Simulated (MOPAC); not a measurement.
**C5H8 (1,4-pentadiene): PM6-D3H4**

What is the vertical ionisation energy of C5H8 (1,4-pentadiene) at PM6-D3H4? 

The calculation is run with MOPAC 23.2.5.

4 further runs of the same task are left out: 4 set aside as unsound or not needed.

## (1) Starting point

C5H8: 13 atoms, total charge 0, spin state singlet. SMILES: `C=CCC=C`. The shape was relaxed beforehand at PM6-D3H4. This is one conformer, not always the lowest.

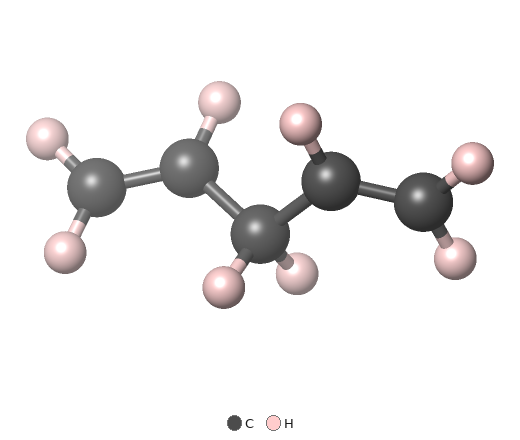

Viewed from a chosen angle; carbon dark grey, hydrogen pink.

## (2) The harmonic vibrations at PM6-D3H4

Input file run.mop:

```
PM6-D3H4 THERMO(200,600,200) CHARGE=0 FORCE AUX(PRECISION=6) T=10M THREADS=1
job C5H8
C=CCC=C
C     -0.937500 1     1.529629 1    -1.652925 1
C     -0.064418 1     1.009954 1    -0.791529 1
C     -0.118002 1    -0.409123 1    -0.299492 1
C      0.211733 1    -0.508226 1     1.163477 1
C      0.967016 1    -1.470862 1     1.689953 1
H     -1.775938 1     0.967515 1    -2.057167 1
H     -0.859329 1     2.556239 1    -2.005153 1
H      0.771251 1     1.594421 1    -0.398558 1
H     -1.141218 1    -0.842418 1    -0.450055 1
H      0.604400 1    -1.010907 1    -0.910571 1
H     -0.237254 1     0.272392 1     1.782664 1
H      1.423349 1    -2.257578 1     1.093943 1
H      1.171197 1    -1.525231 1     2.757444 1
```

On the command line:

```sh
mopac run.mop
```

run.out:

```text
MOPAC v23.2.5
PM6-D3H4 CALCULATION RESULTS
[...]
           Empirical Formula: C5 H8  =    13 atoms
      MOLECULAR POINT GROUP   :   C2
[...]
 DIPOLE           X         Y         Z       TOTAL
 POINT-CHG.    -0.015     0.065     0.038     0.077
 HYBRID        -0.019     0.072     0.047     0.089
 SUM           -0.034     0.137     0.086     0.165
          GRADIENT NORM =   0.12521
[...]
          ZERO POINT ENERGY      66.680 KCAL/MOL
[...]
 FREQUENCY            49.54         C  2 -- C  3         +16.0% (829.9%)      0.0%
[...]
 FREQUENCY            68.10         C  1 -- C  2         +12.5% (562.0%)      0.0%
[...]
 FREQUENCY          2746.77         C  2 -- H  8         +43.7% ( 66.9%)     99.9%
[...]
 FREQUENCY          2768.50         C  3 -- H  9         +42.2% ( 63.3%)     97.7%
[...]
 FREQUENCY          2826.56         C  5 -- H 12         +25.0% ( 49.0%)     96.2%
[...]
 FREQUENCY          2829.08         C  1 -- H  6         +24.8% ( 48.8%)     96.2%
[...]
   TEMP. (K)   PARTITION FUNCTION   H.O.F.    ENTHALPY  HEAT CAPACITY ENTROPY
                                   KCAL/MOL   CAL/MOLE    CAL/K/MOL  CAL/K/MOL
 298.00  VIB.     0.3684D+02                  2130.5739    14.9870    14.3166
         ROT.     0.3929D+05                   888.2803     2.9808    24.0030
         INT.     0.1448D+07                  3018.8542    17.9678    38.3196
         TRA.     0.5435D+27                  1480.4672     4.9680    38.5714
         TOT.                       27.683    4499.3213    22.9358    76.8909
 200.00  VIB.     0.1139D+02                   956.1700     9.1721     9.6147
         ROT.     0.2160D+05                   596.1613     2.9808    22.8143
[...]
           FORCE CONSTANT IN CARTESIAN COORDINATES (Millidynes/A)
    ATOM   CHEMICAL       X               Y               Z
   NUMBER   SYMBOL  FORCE CONSTANT  FORCE CONSTANT  FORCE CONSTANT
      1       C       15.692186        6.565848        2.045772
      2       C       16.273775        7.413468        2.419311
      3       C        7.525480        7.027842        6.590697
      4       C       14.685200        4.623539        6.797814
      5       C       13.839975        4.212790        6.251041
      6       H        1.879494        3.171344        0.358425
      7       H        1.823630        3.215137        0.352837
      8       H        1.823551        3.262336        0.377003
      9       H        1.727433        2.811854        0.980244
     10       H        1.011622        0.790301        3.717609
[...]
 * JOB ENDED NORMALLY *
[...]
```

It took 0.18 s on 1 thread of Arm Neoverse N1, shared host.

## (3) The doublet cation: the energy at PM6-D3H4

Input file input.mop:

```
1SCF DOUBLET DISP CHARGE=1 PM6-D3H4 AUX(PRECISION=9) THREADS=1
C5H8 charge 1

C -0.937500 1 1.529629 1 -1.652925 1
C -0.064418 1 1.009954 1 -0.791529 1
C -0.118002 1 -0.409123 1 -0.299492 1
C 0.211733 1 -0.508226 1 1.163477 1
C 0.967016 1 -1.470862 1 1.689953 1
H -1.775938 1 0.967515 1 -2.057167 1
H -0.859329 1 2.556239 1 -2.005153 1
H 0.771251 1 1.594421 1 -0.398558 1
H -1.141218 1 -0.842418 1 -0.450055 1
H 0.604400 1 -1.010907 1 -0.910571 1
H -0.237254 1 0.272392 1 1.782664 1
H 1.423349 1 -2.257578 1 1.093943 1
H 1.171197 1 -1.525231 1 2.757444 1
```

On the command line:

```sh
mopac input.mop
```

input.out:

```text
MOPAC v23.2.5
PM6-D3H4 CALCULATION RESULTS
[...]
           Empirical Formula: C5 H8  =    13 atoms
      MOLECULAR POINT GROUP   :   C2
[...]
     SCF FIELD WAS ACHIEVED
[...]
                              SUM =        251.09055 KCAL/MOL = FINAL HEAT OF FORMATION
          TOTAL ENERGY            =       -710.39220 EV
          ELECTRONIC ENERGY       =      -2742.59869 EV
          CORE-CORE REPULSION     =       2032.20650 EV
          COSMO AREA              =        127.88 SQUARE ANGSTROMS
          COSMO VOLUME            =        112.47 CUBIC ANGSTROMS
          IONIZATION POTENTIAL    =         14.620247 EV
          ALPHA SOMO LUMO (EV)    =        -14.884 -6.351
          BETA  SOMO LUMO (EV)    =        -14.620 -9.279
          NO. OF ALPHA ELECTRONS  =         14
          NO. OF BETA  ELECTRONS  =         13
          MOLECULAR WEIGHT        =         68.1182         POINT GROUP:  C2
[...]
                             CARTESIAN COORDINATES
   1    C       -0.937500000     1.529629000    -1.652925000
   2    C       -0.064418000     1.009954000    -0.791529000
   3    C       -0.118002000    -0.409123000    -0.299492000
   4    C        0.211733000    -0.508226000     1.163477000
   5    C        0.967016000    -1.470862000     1.689953000
   6    H       -1.775938000     0.967515000    -2.057167000
   7    H       -0.859329000     2.556239000    -2.005153000
   8    H        0.771251000     1.594421000    -0.398558000
   9    H       -1.141218000    -0.842418000    -0.450055000
  10    H        0.604400000    -1.010907000    -0.910571000
  11    H       -0.237254000     0.272392000     1.782664000
  12    H        1.423349000    -2.257578000     1.093943000
  13    H        1.171197000    -1.525231000     2.757444000
[...]
              NET ATOMIC CHARGES AND DIPOLE CONTRIBUTIONS
  ATOM NO.   TYPE          CHARGE      No. of ELECS.   s-Pop       p-Pop
    1          C          -0.071102        4.0711     1.17290     2.89820
    2          C           0.163415        3.8366     1.16336     2.67322
    3          C          -0.341028        4.3410     1.10473     3.23630
    4          C          -0.157389        4.1574     1.10496     3.05243
    5          C          -0.196872        4.1969     1.13598     3.06090
    6          H           0.205411        0.7946     0.79459
    7          H           0.210158        0.7898     0.78984
    8          H           0.193657        0.8063     0.80634
    9          H           0.220315        0.7797     0.77968
   10          H           0.249789        0.7502     0.75021
   11          H           0.170295        0.8297     0.82970
   12          H           0.167752        0.8322     0.83225
[...]
 DIPOLE           X         Y         Z       TOTAL
 POINT-CHG.    -1.046     2.563    -3.319     4.321
 HYBRID        -0.085     0.123    -0.285     0.322
 SUM           -1.132     2.686    -3.604     4.635
[...]
                    (S**2)  =    0.765129
[...]
 * JOB ENDED NORMALLY *
[...]
```

Wall time 0.06 s (1 thread of Arm Neoverse N1, shared host).

## (4) Outcome

Level: PM6-D3H4.

```
                                          quantity           value
                run 2, PM6-D3H4: heat of formation   27.7 kcal/mol
       run 2, PM6-D3H4: lowest harmonic wavenumber         50 cm⁻¹
      run 2, PM6-D3H4: highest harmonic wavenumber       2829 cm⁻¹
                run 2, PM6-D3H4: zero-point energy    279.0 kJ/mol
                      doublet cation: total energy    -26.10643 Eh
        doublet cation: HOMO energy (over α and β)       -14.62 eV
        doublet cation: LUMO energy (over α and β)        -9.28 eV
                 doublet cation: dispersion energy    -4.04 kJ/mol
                 doublet cation: heat of formation  251.1 kcal/mol
                              doublet cation: ⟨S²⟩           0.765
vertical ionisation energy (to the doublet cation)        9.688 eV
```

In words: Removing an electron at fixed nuclei costs 9.69 eV (935 kJ/mol). All 33 modes (run 2, PM6-D3H4) are real, so the shape is a minimum at this level.
